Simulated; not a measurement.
**CH₆O₂Si₂: density, localisation and related maps**

Input file:

```
crystal:
  periodic: [false, false, false]
  atoms:
    - { symbol: O, position_ang: [-1.2072, 1.937, 0.5347] }
    - { symbol: Si, position_ang: [0.0254, 1.0144, 0.1581] }
    - { symbol: C, position_ang: [-0.0076, -0.6876, 0.9283] }
    - { symbol: Si, position_ang: [0.5379, -1.1131, -0.8442] }
    - { symbol: O, position_ang: [-0.2092, 0.3137, -1.3486] }
    - { symbol: H, position_ang: [-1.925, 2.0691, -0.1774] }
    - { symbol: H, position_ang: [-0.35853, 1.01854, -2.02757] }
    - { symbol: H, position_ang: [-0.9121, -1.031, 1.2658] }
    - { symbol: H, position_ang: [0.8005, -0.869, 1.7291] }
    - { symbol: H, position_ang: [1.9229, -1.1599, -1.0986] }
    - { symbol: H, position_ang: [-0.3021, -2.2794, -1.3548] }
basis:
  gaussian: { orbitals: def2-SVP }
hamiltonian:
  xc: pbe
relax:
  f_tol: 0.02
  max_steps: 50
output:
  orbitals: {}
```

Run with:

```sh
dft run input.yaml --threads 2 --pin off --max-ram 3072MiB --backend cpu --events-out ev --progress --plain --runs-dir out
```

The fields are those of the relaxed geometry.

Theory: RKS PBE/def2-SVP.

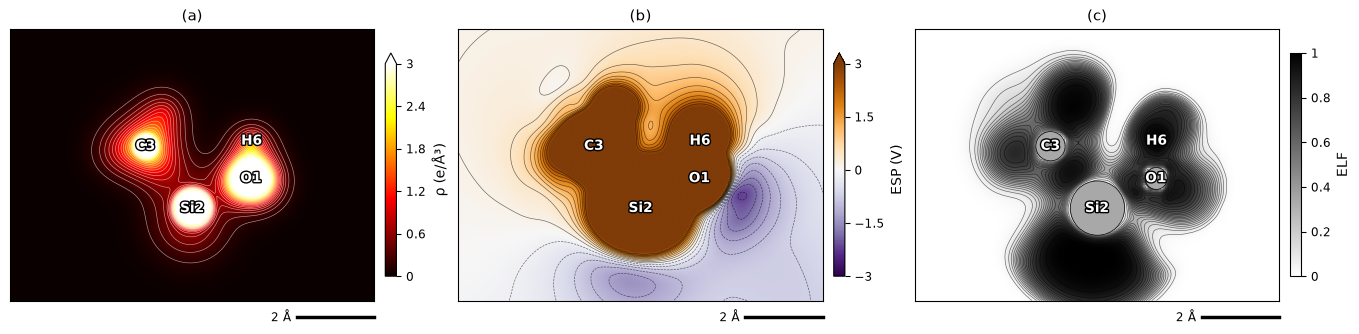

Figure 1. (a) total electron density; (b) molecular electrostatic potential; (c) ELF on the plane of atoms O1, Si2 and C3. Grey discs cover the atomic cores in the ELF map.

Interpret the plot.

Answer.
- The plane passes through O, Si, C and H nuclei.
- Si–O (1.70 Å): ρ is about 0.99 e/Å³ halfway; the ELF peaks at about 0.90 between the atoms; a polar covalent bond.
- O–H (0.98 Å): ρ at the midpoint is about 3.5 e/Å³; the ELF climbs to about 1 towards the hydrogen, as it does in any bond to H: a covalent bond by its length.
- C–Si (2.00 Å): ρ at the midpoint is about 0.76 e/Å³; the ELF peaks at about 0.95 between the atoms, as expected for localised, covalent bonding.
- The ELF also peaks beside Si2 and O1, away from the bonds: lone-pair regions.
- In this plane, outside the dense part of the molecule, the potential is most negative (−2.2 V) near O1.

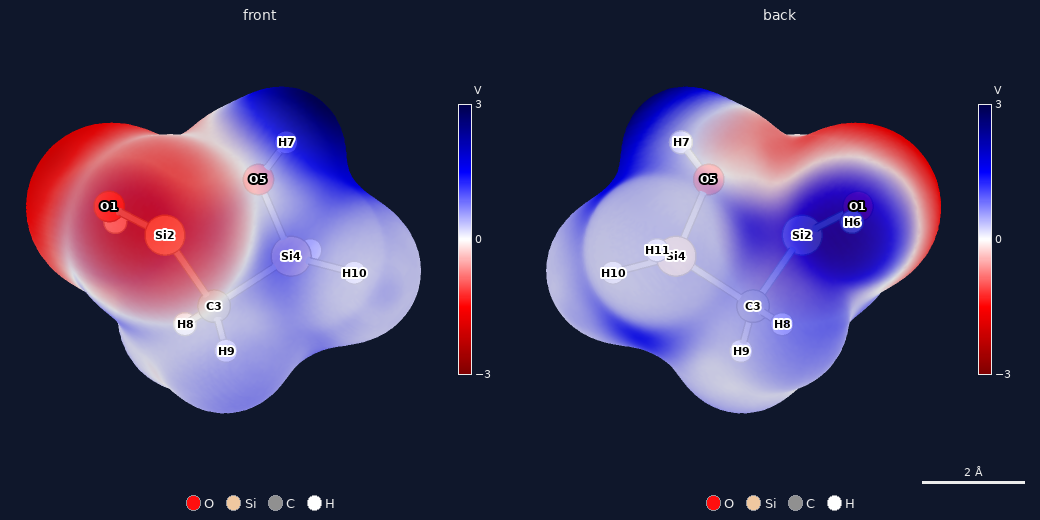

Figure 2. The electrostatic potential painted on the density surface at 0.002 e/bohr³, seen from the front and from behind; the colour scale runs from red (negative) to blue (positive).

Where is the surface potential most negative and most positive?

Answer. The most negative region (about −1.8 V) lies over O1, the most positive (about +2.8 V) over H7. O1 is a likely acceptor of a hydrogen bond.

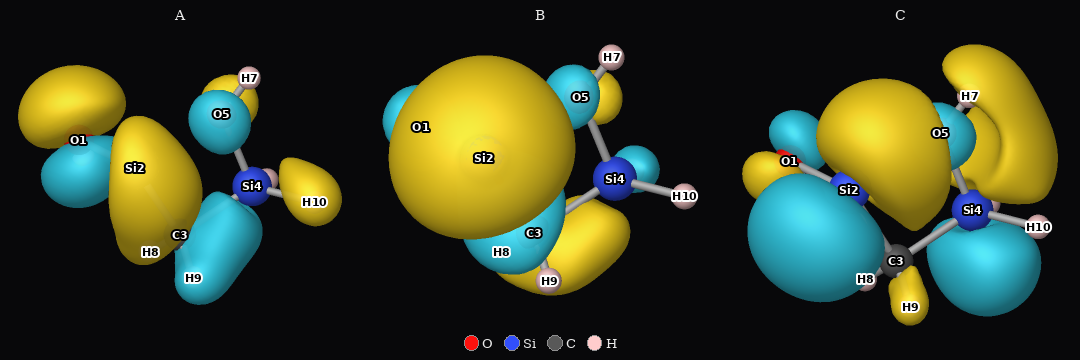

Figure 3. Three frontier orbitals at ±0.08 Å⁻³ᐟ² (yellow and cyan are the two phases), in no order.

Which picture is the HOMO−1, the HOMO and the LUMO?

Answer. A is the HOMO−1 (−6.93 eV). By Hirshfeld shares it lies mainly on O1 (about 50 %), Si2 (about 15 %) and C3 (about 15 %). B is the HOMO (−4.75 eV). Its weight (Hirshfeld) is mainly on Si2 (about 65 %) and C3 (about 15 %). C is the LUMO (−1.45 eV). By Hirshfeld shares it lies mainly on Si2 (about 45 %), Si4 (about 20 %), O5 (about 10 %), O1 (about 10 %) and H7 (about 5 %).

What is the HOMO–LUMO gap?

Answer. 3.30 eV between the orbital energies.

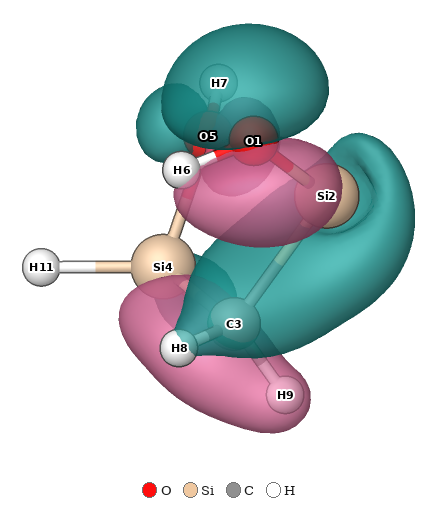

Figure 4. The HOMO−1 at ±0.1 Å⁻³ᐟ² (teal and pink are the two phases), seen at an oblique angle.

Describe this orbital and give its energy.

Answer. Its weight (Hirshfeld) is mainly on O1 (about 50 %), Si2 (about 15 %) and C3 (about 15 %). Its energy is −6.93 eV.

Time and hardware: the PBE/def2-SVP relaxation behind this (11 atoms in its input) needed 67 s of wall time on 2 threads of Arm Neoverse N1, with a peak memory of 0.16 GiB. The host was shared, and the program was a development build.
